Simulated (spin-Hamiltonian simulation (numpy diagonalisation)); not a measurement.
# Angular dependence of the EPR lines of Mn²⁺

Each point is a computed resonance of Mn²⁺ at 9.5 GHz for one direction of the field in the zy plane; larger points absorb more strongly. Spin S = 5/2; g⊥ = 1.9997 and g∥ = 1.9988; D = 951 MHz; E = 95.1 MHz. Nuclei are left out.

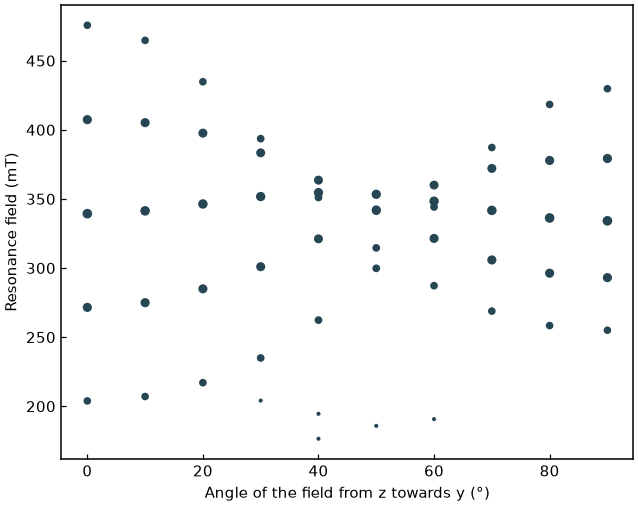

A spin of 5/2 has five allowed transitions in a strong field; where the zero-field splitting mixes the levels, further weak ones appear. With the field along z the lines run from 203.9 to 475.6 mT.
